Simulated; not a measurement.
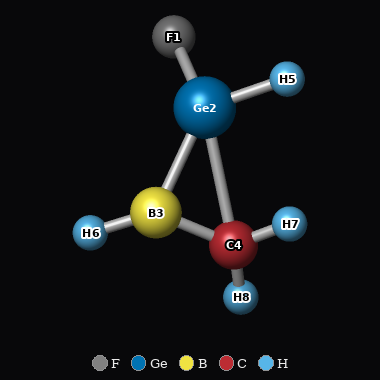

The system is CH₄BFGe (SMILES [F][GeH]1[BH][CH2]1) with the probe Br-; the picture shows it without the atoms that are moved over the map. 
- The probe is moved over the molecule's main plane.
- First axis: x of the probe's Br atom. Second axis: y of the probe's Br atom.
- Nothing is relaxed (molecule and probe rigid).
- The scan uses a 13 × 11 grid. At 28 points there is no value (left out of the scan, as a rule where atoms come close).
- All energies are given in kJ/mol relative to molecule and probe far apart, each relaxed in its own basis (no counterpoise correction).
- Energies and slopes of some neighbouring points disagree (a jump in structure or state, or too coarse a mesh).
- Computed with RHF/def2-SVPD.

Range: x of the probe's Br atom from −5.58 to 5.58 Å; y of the probe's Br atom from −4.65 to 4.65 Å.

What will the energy surface look like?

Answer. The lowest grid point is at x of the probe's Br atom = −0.93 Å, y of the probe's Br atom = −4.65 Å [nearest 1 H at 3.33 Å], −29 kJ/mol from molecule and probe far apart, each relaxed in its own basis (no counterpoise correction). It lies on the edge of the grid, but the force there points inwards, so the minimum lies inside the range. The highest grid point, x of the probe's Br atom = −2.79 Å, y of the probe's Br atom = −1.86 Å [nearest 1 H at 1.43 Å], lies 1206 kJ/mol above the lowest.

| y of the probe's Br atom ↓, x of the probe's Br atom → | −5.58 | −4.65 | −3.72 | −2.79 | −1.86 | −0.93 | 0.00 | 0.93 | 1.86 | 2.79 | 3.72 | 4.65 | 5.58 |
| --- | --- | --- | --- | --- | --- | --- | --- | --- | --- | --- | --- | --- | --- |
| 4.65 | 0 | 0 | −1 | 0 | 2 | 3 | 1 | −1 | −1 | 2 | 4 | 5 | 6 |
| 3.72 | 0 | −1 | 1 | 17 | 68 | 96 | 47 | 7 | −2 | 2 | 6 | 7 | 7 |
| 2.79 | −2 | −1 | 12 | 131 | 603 | – | 437 | 95 | 28 | 23 | 16 | 12 | 10 |
| 1.86 | −3 | −1 | 48 | 414 | – | – | – | 620 | 479 | 321 | 90 | 25 | 14 |
| 0.93 | −6 | 3 | 136 | 942 | – | – | – | – | – | – | 449 | 56 | 18 |
| 0.00 | −10 | 9 | 273 | – | – | – | – | – | – | – | 830 | 81 | 20 |
| −0.93 | −13 | 6 | 328 | – | – | – | – | – | – | – | 471 | 55 | 16 |
| −1.86 | −15 | −10 | 154 | 1177 | – | – | – | – | 776 | 389 | 91 | 21 | 10 |
| −2.79 | −15 | −20 | 5 | 172 | 477 | 386 | 178 | 130 | 67 | 21 | 7 | 5 | 5 |
| −3.72 | −13 | −19 | −23 | −18 | −5 | −10 | −19 | −20 | −19 | −13 | −5 | 0 | 2 |
| −4.65 | −11 | −15 | −20 | −24 | −27 | −29 | −28 | −25 | −19 | −13 | −6 | −2 | 0 |

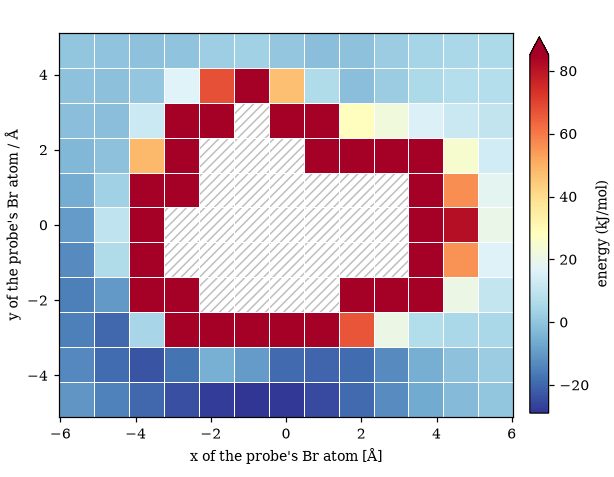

Drawn: one coloured cell a grid point, one colour for all values above the top of the scale, hatched blanks where no value was computed.

The whole map (115 points run) took 26 min on 1 thread of Arm Neoverse V2 (shared host).
